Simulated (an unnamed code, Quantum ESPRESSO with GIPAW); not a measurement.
# ¹¹B NMR of K₄B₁₄O₂₃ glass, atom by atom

The model of borate glass has 41 atoms (K₄B₁₄O₂₃). It was melted and quenched by classical molecular dynamics and then relaxed with PBE. Each point is one B atom, with its shielding from a GIPAW calculation (PBE, Quantum ESPRESSO), turned into a shift against BF₃·OEt₂ by a line through measured crystals, and its coupling from the field gradient by the unnamed code. The number in square brackets counts the bonded anions.

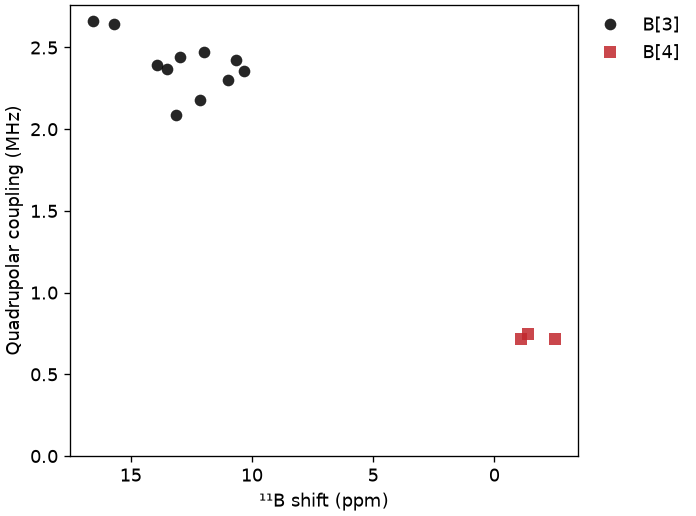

B[3] averages 12.9 ppm and B[4] −1.7 ppm. The two don't overlap on this axis. The coupling parts them too: 2.4 MHz on average for the first, 0.7 MHz for the second. Three bonds in a plane make a far less symmetric field than a tetrahedron. The cell is small and was cooled many orders of magnitude faster than a real melt, so the shares of the kinds of atom aren't those of the real glass; how the kinds differ is what it shows.

Measured cost of this study's runs, whether or not they are used above (PBE, K4B14O23, 41 atoms), on shared hosts:

| program | run | k-mesh | cutoff | hardware | wall time |
| --- | --- | --- | --- | --- | --- |
| unnamed code | cell relaxation | 2×2×2 | 420 eV | 4 threads of Arm Neoverse V1 | 14 min |
| unnamed code | SCF and fields at the nuclei | 2×2×2 | 420 eV | 4 threads of Arm Neoverse V1 | 23 s |

Each time is that of one step. Some steps read the files of earlier runs, which need not all be listed here.

[This study's Quantum ESPRESSO runs used a patched development version (8.0dev).]
